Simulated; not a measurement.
# Geometry relaxation, with input and output: Sn5O8

Sn5O8 (P1, 13 atoms in the cell), computed with DFT PBEsol, scalar-relativistic, plane waves, PAW, no spin polarisation.

The structure was built on a prototype by a generator; it need not be a known phase. It belongs to a series of runs on one base structure; here: 3 of 8 Sn atoms taken out at random, relaxed further on a centred mesh.

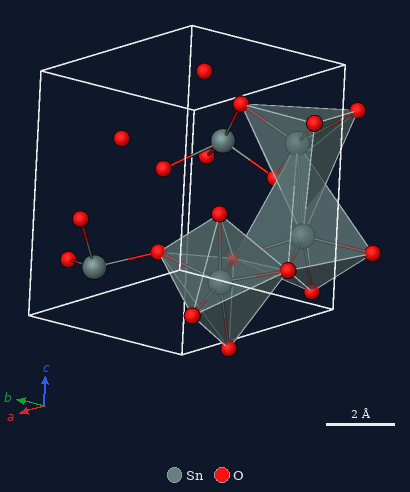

**Figure 1.** The input geometry (polyhedral view of the cell of the calculation, seen at an oblique angle; polyhedra are completed across the faces of the cell). An atom can appear more than once, as a periodic image.

**Input file**
```yaml
crystal:
  lattice:
    - [-0.8282606821, 5.956247417, -0.1715620649]
    - [-5.1832738707, 0.8282606821, 0.1022102412]
    - [-0.1805026092, -0.3029774707, 7.5182239426]
  atoms:
    - { symbol: Sn, position: [0.2542510306, 0.0382256297, 0.7192131621] }
    - { symbol: Sn, position: [0.7071580759, 0.8732285354, 0.1639672572] }
    - { symbol: Sn, position: [0.259646792, 0.4847760253, 0.0820037519] }
    - { symbol: Sn, position: [0.209484757, 0.0174379731, 0.3360126705] }
    - { symbol: Sn, position: [0.7724776685, 0.0222484466, 0.8287661716] }
    - { symbol: O, position: [0.4871533638, 0.1885872975, 0.2689998148] }
    - { symbol: O, position: [0.0346551954, 0.7285063331, 0.279225483] }
    - { symbol: O, position: [0.5859171108, 0.8545538988, 0.670238894] }
    - { symbol: O, position: [0.9167415794, 0.2585162968, 0.7035378634] }
    - { symbol: O, position: [0.4120241422, 0.263267922, 0.8743516828] }
    - { symbol: O, position: [0.1316797598, 0.7785641788, 0.8730324213] }
    - { symbol: O, position: [0.449823093, 0.7102604408, 0.2033460364] }
    - { symbol: O, position: [0.0385234278, 0.265461449, 0.1230232503] }
  symmetry: { detect: false }
basis:
  ecutwfc: 420
kpoints:
  mp_grid: { grid: [3, 4, 3] }
hamiltonian:
  xc: pbesol
scf:
  occupations: { method: gaussian, width: 0.1 }
  lower_state_search: "off"
output:
  forces: true
  stress: true
  eigenvalues: true
relax:
  adjacent_minimum: "off"
  f_tol: 0.04
  max_steps: 25
  cell: { stress_tol: 0.3 }
```

Hardware: 4 threads of Intel Xeon (Granite Rapids), 144 GiB of memory available, shared host.

Launch command:
```bash
dft run input.yaml --threads 4 --pin off --max-ram 9216MiB --backend cpu --events-out ev --progress --plain --runs-dir out
```

**What the program printed**
```
Engine: dft, x86_64-unknown-linux-gnu
Pseudopotentials: kind: paw
Pseudopotential: Sn, paw, valence charge 14, recommended cutoff 420 eV (normal), Sn.paw
Pseudopotential: O, paw, valence charge 6, recommended cutoff 420 eV (normal), O.paw
Functional definition: PBEsol
  exchange = pbesol_x
  correlation = pbesol_c
Crystal: 13 atoms, lattice volume = 226.521 Å³
Basis set: ecut = 420 eV, 4429 PW (Γ), exchange–correlation on 90×72×108 points (8 copies of the dense FFT grid, shifted against one another)
Bands: 72, of which v1, the nominal top of the filled ones, is band 59 counted from 1 (58 counted from 0)
Symmetry: 1 space group operations
k-points: 19 of 36 (time reversal used)
Non-local potential: Sn, projectors of the file, l = 0: 2, l = 1: 2, l = 2: 2, l = 3: 2
Non-local potential: O, projectors of the file, l = 0: 2, l = 1: 2, l = 2: 1
PAW form: soft (Blöchl's): semilocal exchange-correlation on the pseudo side does not see the compensation charge
PAW frozen core: Sn, regenerated for the run's functional, and the local potential with it (the file was generated under x = pbe(κ = 0.804, μ = 0.2195149727645171), c = pbe(β = 0.06672455060314922))
PAW frozen core: O, regenerated for the run's functional, and the local potential with it (the file was generated under x = pbe(κ = 0.804, μ = 0.2195149727645171), c = pbe(β = 0.06672455060314922))
PAW one-centre angular grid: Sn, 590 points (default); XC on 64 Gauss nodes
PAW one-centre angular grid: O, 110 points (default); XC on 64 Gauss nodes
Initial density: superposition of atomic densities (neutral atoms: chi_scale 0, normalization atom), corrected by the library's trained network
Initial wavefunctions: pseudopotential atomic-orbital guess
Functional: x = pbesol(κ = 0.804, μ = 0.12345679012345678), c = pbesol(β = 0.046)
SCF iter   1: F=—  HF=-34231.454027 eV  |F-HF|=—  |Δ(HF+E_count)|=         —  Δρ=1.27e-2  dr2=2.81e-1  ethr=1.77e-3  ⟨swp⟩=6.1  Hψ=5429  notcnv=0  defer=16
preconditioner: auto → Resta (q_TF=auto, 2.447 Å⁻¹)  ε∞=3.2  [insulator: Δε(μ)=1.677 eV  Ē_g=17.905 eV  σ=0.100 eV  W_gap=1.00  n_scr=56 (ndim 8)  ℏωp=26.8 eV  f_vac=0.191  D(μ)=0.00/eV (n_scr^D=0)  ε∞_Penn≈3.2]
SCF iter   2: F=—  HF=-34231.393774 eV  |F-HF|=—  |Δ(HF+E_count)|=   6.03e-2  Δρ=3.86e-3  dr2=2.19e-2  ethr=2.38e-4  ⟨swp⟩=2.0  Hψ=2159  notcnv=0  defer=132
SCF iter   3: F=—  HF=-34231.389346 eV  |F-HF|=—  |Δ(HF+E_count)|=   4.43e-3  Δρ=1.55e-3  dr2=3.56e-3  ethr=1.85e-5  ⟨swp⟩=2.0  Hψ=1743  notcnv=0  defer=132
SCF iter   4: F=—  HF=-34231.389397 eV  |F-HF|=—  |Δ(HF+E_count)|=   5.15e-5  Δρ=8.34e-4  dr2=1.44e-3  ethr=3.02e-6  ⟨swp⟩=2.7  Hψ=2210  notcnv=0  defer=132
SCF iter   5: F=—  HF=-34231.389223 eV  |F-HF|=—  |Δ(HF+E_count)|=   1.74e-4  Δρ=2.13e-4  dr2=1.38e-4  ethr=1.22e-6  ⟨swp⟩=2.0  Hψ=1706  notcnv=0  defer=132
SCF iter   6: F=—  HF=-34231.389277 eV  |F-HF|=—  |Δ(HF+E_count)|=   5.34e-5  Δρ=9.36e-5  dr2=2.39e-5  ethr=1.17e-7  ⟨swp⟩=3.0  Hψ=2357  notcnv=0  defer=132
SCF iter   7: F=—  HF=-34231.389156 eV  |F-HF|=—  |Δ(HF+E_count)|=   1.21e-4  Δρ=6.10e-5  dr2=8.95e-6  ethr=2.02e-8  ⟨swp⟩=2.0  Hψ=1856  notcnv=0  defer=132
SCF iter   8: F=—  HF=-34231.389159 eV  |F-HF|=—  |Δ(HF+E_count)|=   2.91e-6  Δρ=2.29e-5  dr2=1.35e-6  ethr=7.58e-9  ⟨swp⟩=2.0  Hψ=1829  notcnv=0  defer=132
SCF iter   9: F=—  HF=-34231.389160 eV  |F-HF|=—  |Δ(HF+E_count)|=   8.02e-7  Δρ=8.96e-6  dr2=2.14e-7  ethr=1.14e-9  ⟨swp⟩=2.0  Hψ=1730  notcnv=0  defer=132
SCF iter  10: F=—  HF=-34231.389160 eV  |F-HF|=—  |Δ(HF+E_count)|=   2.58e-7  Δρ=8.22e-6  dr2=1.61e-7  ethr=8.47e-11  ⟨swp⟩=12.5  Hψ=6228  notcnv=0
SCF iter  11: F=-34231.389160 eV  HF=-34231.389160 eV  |F-HF|=1.39e-8  |Δ(HF+E_count)|=   4.25e-8  Δρ=1.44e-6  dr2=5.98e-9  ethr=8.47e-11  ⟨swp⟩=3.5  Hψ=4755  notcnv=0
SCF 1 converged in 11 iterations: F = -34231.389160 eV  dr2 = 5.98e-9
  greatest PAW one-centre occupation: 0.996 electrons in one spin orbital (limit 2), on the Sn atom at site 2 (counted from 0), in its partial waves of l = 2
relax step   1: F+E_penalty+E_count = -34231.38916037 eV  Δ(F+E_penalty+E_count) = +0.000e0 eV  max|allowed force component| = 3.302e-2 eV/Å  Δτ_max = 0.0000 Å  P = +0.010 GPa  Ω = 226.521 Å³  (11 SCF iters, dr2 threshold 1.00e-7 eV, accepted)
Initial density: handed on by an earlier stage of this run
Initial wavefunctions: pseudopotential atomic-orbital guess (no wavefunctions were taken with the density)
iter 1 solved again at ethr=2.06e-7 eV; its pass at ethr=3.10e-3 eV (dr2=2.43e-4 eV) is discarded
SCF iter   1: F=—  HF=-34231.389291 eV  |F-HF|=—  |Δ(HF+E_count)|=         —  Δρ=3.11e-6  dr2=2.23e-8  ethr=2.06e-7  ⟨swp⟩=4.0  Hψ=9537  notcnv=0
eigensolver tolerance schedule: the retry pair's looser diagonalisation over-reported the residual by 10892.29 of it (diagonalisation noise at 2.60 of the residual, at the tolerance the schedule requests for it); recorded, not acted on — ethr = c·dr2/N_el stays at c = 1.0e-1
preconditioner: auto → Resta (q_TF=auto, 2.447 Å⁻¹)  ε∞=3.2  [insulator: Δε(μ)=1.665 eV  Ē_g=17.949 eV  σ=0.100 eV  W_gap=1.00  n_scr=56 (ndim 8)  ℏωp=26.8 eV  f_vac=0.192  D(μ)=0.00/eV (n_scr^D=0)  ε∞_Penn≈3.2]
SCF iter   2: F=—  HF=-34231.389160 eV  |F-HF|=—  |Δ(HF+E_count)|=   1.31e-4  Δρ=3.19e-6  dr2=2.18e-8  ethr=1.89e-11  ⟨swp⟩=3.9  Hψ=3490  notcnv=0
SCF iter   3: F=-34231.389160 eV  HF=-34231.389160 eV  |F-HF|=4.52e-9  |Δ(HF+E_count)|=   1.68e-9  Δρ=1.13e-6  dr2=3.39e-9  ethr=3.97e-12  ⟨swp⟩=7.3  Hψ=5853  notcnv=0
SCF 2 converged in 3 iterations: F = -34231.389160 eV  dr2 = 3.39e-9
relax step   2: F+E_penalty+E_count = -34231.38916037 eV  Δ(F+E_penalty+E_count) = -1.171e-9 eV  max|allowed force component| = 3.302e-2 eV/Å  Δτ_max = 0.0000 Å  P = +0.010 GPa  Ω = 226.521 Å³  stress off target by 1.25e-1 GPa  SCF on the basis re-selected at this cell (its energy is not comparable with the rows above)  (3 SCF iters)
```

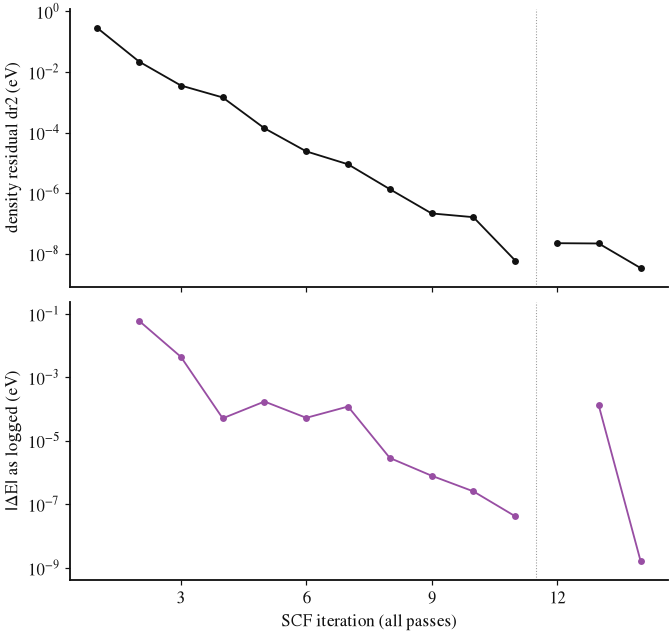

**Figure 2.** Convergence of the self-consistent field: density residual dr2 and size of the energy change against the SCF iteration. The dotted lines part the SCF passes of the relaxation: geometry steps, rejected trials and re-solves on a re-selected basis. The passes take 11 and 3 iterations.

```
basis re-selected at this cell: Δ(F+E_penalty+E_count) = -1.171e-9 eV, ΔP = -0.000 GPa vs the last step (what re-selecting the basis moved, of the pressure what is left beyond the Pulay correction that the steps carried, after the strain that the cell walked since its last selection, with what the two solves' SCF thresholds leave and, on support functions, any second-order correction that the steps lacked; it is no measure of the basis error at this ecutwfc). This SCF's stress stands 1.25e-1 GPa from its target on what of the cell is left free (relax.cell.stress_tol is 3.00e-1 GPa) and its largest allowed force component is 3.30e-2 eV/Å (relax.f_tol is 4.00e-2 eV/Å): within both
SCF converged after 3 iterations
Free energy (F): -34231.389160 eV
Harris-Foulkes:  -34231.389160 eV  (|F-HF|=4.52e-9)
Internal energy: -34231.389160 eV  (E = F + TS)
E sigma→0 (E₀):  -34231.389160 eV
Fermi energy:    7.106336 eV
--- Per-component energies (eV) ---
  E_band       = -774.396730
  E_kinetic    = 2334.327372
  E_local      = -10307.516964  (includes V_loc(G=0)·N_el)
  E_nonlocal   = 244.279706
  E_hartree    = 5141.893067
  E_xc         = -2466.976802
  E_vxc        = -1219.253921  (∫ρ·V_xc dr)
  E_paw        = -21576.958990  (= ΣΔE_a)
  E_vpaw       = -2110.037032  (= ΣTr[D̂ρ^β])
  E_aug_tail   = 0.019163  (compensation charges beyond the density's cutoff)
  E_ewald      = -7602.162214
  E_core_change = 1.706502  (= ΣΔE_core)
  E_smearing   = -0.000000  (= −TS)
  E_closure    = 0.000000  (closes the sum)
  Σ components = -34231.389160   (vs F -34231.389160, Δ=0.00e0)
--- Forces (eV/Å), atoms counted from 1 ---
  atom   1  Sn    -0.02012148     0.00019931    -0.00199567
  atom   2  Sn    -0.00458772    -0.02770215    -0.00494258
  atom   3  Sn     0.00977836     0.01408878     0.00046564
  atom   4  Sn    -0.02322814     0.01768346     0.01533421
  atom   5  Sn     0.00528568    -0.03301632    -0.00341841
  atom   6  O      0.00063211    -0.00560086    -0.00948269
  atom   7  O     -0.01048696     0.01531666    -0.00551701
  atom   8  O      0.00134112     0.00568823    -0.00026322
  atom   9  O      0.00118029     0.00128040    -0.00978335
  atom  10  O      0.00803330     0.01701577    -0.00778222
  atom  11  O      0.01436403     0.01733094     0.02458255
  atom  12  O      0.02273153    -0.00394964     0.00349821
  atom  13  O     -0.00492945    -0.01832452    -0.00068853
  max |Σ_I F_I| component: 1.01e-5 eV/Å
--- Stress (GPa, compression-positive) ---
        0.029610      -0.098657      -0.058518
       -0.098657      -0.000122      -0.014382
       -0.058518      -0.014382       0.000088
  P = ⅓ Tr σ = 0.0099 GPa (0.099 kbar)
--- Band table (eV; the first three rows and the last of 19) ---
  k-point 0: bands = ["-15.3733", "-15.3215", "-15.2509", "-15.1017", "-15.0168", "-14.9950", "-14.9060", "-14.8781", "-14.8032", "-14.7806", "-14.7577", "-14.7499", "-14.7112", "-14.6870", "-14.6346", "-14.5806", "-14.5711", "-14.5053", "-14.4593", "-14.4159", "-14.3799", "-14.3585", "-14.2906", "-14.1890", "-14.1828", "-12.6377", "-11.8948", "-11.2929", "-10.9134", "-10.6342", "-10.2988", "-10.1812", "-9.8539", "-2.4141", "-1.9986", "-0.8472", "-0.1465", "0.9194", "0.9828", "1.1583", "1.7615", "1.8255", "2.2805", "2.5204", "2.8747", "3.0136", "3.1361", "3.4475", "3.7659", "3.8367", "3.9766", "4.2233", "4.3836", "4.5297", "4.5875", "4.8201", "4.9047", "5.0727", "6.2511", "7.9385", "8.6431", "9.3538", "9.9882", "10.5720", "11.1106", "11.5013", "12.0476", "12.2953", "12.8807", "13.3713", "13.8792", "14.2023"]
  k-point 1: bands = ["-15.3739", "-15.3218", "-15.2551", "-15.0985", "-15.0189", "-14.9888", "-14.9105", "-14.8798", "-14.7960", "-14.7813", "-14.7560", "-14.7498", "-14.7118", "-14.6797", "-14.6392", "-14.5776", "-14.5710", "-14.5059", "-14.4581", "-14.4106", "-14.3886", "-14.3611", "-14.2912", "-14.1949", "-14.1830", "-12.6124", "-11.9356", "-11.2753", "-10.9247", "-10.6382", "-10.3034", "-10.1440", "-9.8718", "-2.4175", "-1.7591", "-1.1648", "-0.2466", "0.8834", "1.0687", "1.2278", "1.7440", "1.9510", "2.3908", "2.6291", "2.8385", "3.0197", "3.0801", "3.4481", "3.6724", "3.8278", "3.8833", "4.1496", "4.2893", "4.5886", "4.6703", "4.8203", "4.9038", "5.2754", "5.9722", "7.9599", "8.4413", "9.5894", "10.3175", "10.5718", "11.2161", "11.4948", "11.9091", "12.3664", "12.8553", "13.2114", "13.7557", "14.1248"]
  k-point 2: bands = ["-15.3545", "-15.3362", "-15.2147", "-15.1309", "-15.0527", "-14.9923", "-14.9391", "-14.8710", "-14.7949", "-14.7764", "-14.7548", "-14.7444", "-14.7101", "-14.6789", "-14.6389", "-14.5789", "-14.5687", "-14.5005", "-14.4579", "-14.4197", "-14.3760", "-14.3618", "-14.2905", "-14.1956", "-14.1787", "-12.4707", "-11.7688", "-11.4126", "-10.9902", "-10.7314", "-10.4457", "-10.0564", "-9.9143", "-2.1989", "-1.8114", "-0.8362", "-0.0045", "0.3748", "1.0884", "1.3170", "1.7157", "1.8268", "2.2048", "2.4625", "2.8153", "3.0568", "3.2044", "3.4707", "3.6634", "3.7618", "3.9651", "4.1119", "4.2405", "4.5910", "4.6468", "4.6865", "4.8179", "5.2521", "6.2581", "8.0642", "8.5753", "9.5683", "10.0930", "10.7514", "11.2624", "11.3324", "11.8136", "12.2890", "12.7133", "13.4168", "13.9331", "14.0722"]
  k-point 18: bands = ["-15.3743", "-15.3394", "-15.2405", "-15.1347", "-15.1005", "-14.9722", "-14.8797", "-14.8367", "-14.8054", "-14.7616", "-14.7410", "-14.7340", "-14.7100", "-14.6521", "-14.6445", "-14.5960", "-14.5701", "-14.4986", "-14.4459", "-14.4329", "-14.3797", "-14.3692", "-14.2858", "-14.1959", "-14.1769", "-12.3341", "-11.6728", "-11.5878", "-11.2455", "-10.8482", "-10.4103", "-9.9655", "-9.8451", "-1.7749", "-1.4762", "-0.9212", "0.0695", "0.3459", "0.8117", "1.0899", "1.5279", "1.9262", "2.1322", "2.3043", "2.4176", "2.7273", "3.3616", "3.5114", "3.6550", "3.9008", "3.9421", "4.2053", "4.3324", "4.5970", "4.6189", "4.8339", "4.8490", "5.5441", "5.9708", "8.6238", "8.8588", "9.5586", "9.9535", "10.3718", "11.1698", "11.5499", "11.8957", "12.3943", "12.8958", "13.0720", "13.5457", "14.1149"]
--- Relaxed structure (1 steps of the walk, 1 accepted, 1 SCFs on fresh bases) ---
  F+E_penalty+E_count = -34231.38916037 eV   max|allowed force component| = 3.302e-2 eV/Å   (the final SCF, on the basis selected at the relaxed cell)
  cell:  # Å, volume = 226.5209 Å³
    - [-0.8282606821, 5.956247417, -0.1715620649]
    - [-5.1832738707, 0.8282606821, 0.1022102412]
    - [-0.1805026092, -0.3029774707, 7.5182239426]
  atoms:
    - { symbol: Sn, position: [0.2542510306000001, 0.0382256297, 0.7192131621000001] }
    - { symbol: Sn, position: [0.7071580759, 0.8732285354000002, 0.16396725720000002] }
    - { symbol: Sn, position: [0.25964679200000007, 0.4847760253000001, 0.08200375190000002] }
    - { symbol: Sn, position: [0.20948475700000002, 0.017437973100000007, 0.3360126705] }
    - { symbol: Sn, position: [0.7724776685000001, 0.022248446600000027, 0.8287661716] }
    - { symbol: O, position: [0.48715336380000007, 0.1885872975, 0.26899981480000007] }
    - { symbol: O, position: [0.03465519540000003, 0.7285063331, 0.279225483] }
    - { symbol: O, position: [0.5859171108000001, 0.8545538988, 0.670238894] }
    - { symbol: O, position: [0.9167415794000001, 0.25851629680000004, 0.7035378634000001] }
    - { symbol: O, position: [0.4120241422000001, 0.26326792200000004, 0.8743516828000001] }
    - { symbol: O, position: [0.13167975980000002, 0.7785641788000001, 0.8730324213] }
    - { symbol: O, position: [0.44982309300000006, 0.7102604408000002, 0.20334603640000004] }
    - { symbol: O, position: [0.03852342780000001, 0.2654614490000001, 0.1230232503] }
```

**Trajectory as extended XYZ (Å, eV, eV/Å), 2 frames, from step=1 to step=2**
```
13
Lattice="-0.8283 5.9562 -0.1716 -5.1833 0.8283 0.1022 -0.1805 -0.3030 7.5182" Properties=species:S:1:pos:R:3:forces:R:3 step=1 energy=-34231.38916 pressure_GPa=0.01
Sn   -0.5385    1.3281    5.3675   -0.0201   0.0002  -0.0020
Sn   -5.1415    4.8856    1.2007   -0.0046  -0.0277  -0.0050
Sn   -2.7426    1.9232    0.6215    0.0098   0.0141   0.0005
Sn   -0.3245    1.1604    2.4921   -0.0232   0.0177   0.0154
Sn   -0.9047    4.3684    6.1006    0.0053  -0.0330  -0.0034
O    -1.4295    2.9763    1.9581    0.0006  -0.0056  -0.0095
O    -3.8552    0.7252    2.1678   -0.0105   0.0153  -0.0055
O    -5.0357    3.9946    5.0258    0.0013   0.0057  -0.0003
O    -2.2263    5.4613    5.1585    0.0012   0.0013  -0.0098
O    -1.8637    2.4073    6.5298    0.0080   0.0170  -0.0078
O    -4.3022    1.1647    6.6206    0.0144   0.0173   0.0246
O    -4.0907    3.2059    1.5242    0.0227  -0.0039   0.0035
O    -1.4301    0.4121    0.9454   -0.0049  -0.0183  -0.0007
13
Lattice="-0.8283 5.9562 -0.1716 -5.1833 0.8283 0.1022 -0.1805 -0.3030 7.5182" Properties=species:S:1:pos:R:3:forces:R:3 step=2 energy=-34231.38916 pressure_GPa=0.01
Sn   -0.5385    1.3281    5.3675   -0.0201   0.0002  -0.0020
Sn   -5.1415    4.8856    1.2007   -0.0046  -0.0277  -0.0049
Sn   -2.7426    1.9232    0.6215    0.0098   0.0141   0.0005
Sn   -0.3245    1.1604    2.4921   -0.0232   0.0177   0.0153
Sn   -0.9047    4.3684    6.1006    0.0053  -0.0330  -0.0034
O    -1.4295    2.9763    1.9581    0.0006  -0.0056  -0.0095
O    -3.8552    0.7252    2.1678   -0.0105   0.0153  -0.0055
O    -5.0357    3.9946    5.0258    0.0013   0.0057  -0.0003
O    -2.2263    5.4613    5.1585    0.0012   0.0013  -0.0098
O    -1.8637    2.4073    6.5298    0.0080   0.0170  -0.0078
O    -4.3022    1.1647    6.6206    0.0144   0.0173   0.0246
O    -4.0907    3.2059    1.5242    0.0227  -0.0040   0.0035
O    -1.4301    0.4121    0.9454   -0.0049  -0.0183  -0.0007
```

**Results in brief**

| quantity | value |
| --- | --- |
| outcome | converged |
| space group (tolerance 0.01 Å) | P1 (1) |
| electrons treated | 118 |
| free energy | −34231.3892 eV |
| Fermi energy | 7.106 eV |
| gap on the k-point mesh | 1.67 eV |
| pressure | 0.01 GPa |
| final volume | 226.52 Å³ |
| largest force (length of the vector) at the end | 0.034 eV/Å |
| final cell | a = 6.016 Å, b = 5.250 Å, c = 7.526 Å, α = 87.89°, β = 93.73°, γ = 73.05° |
| wall time | 9.9 s (CPU time 38 s) |
| peak memory | 0.84 GiB |
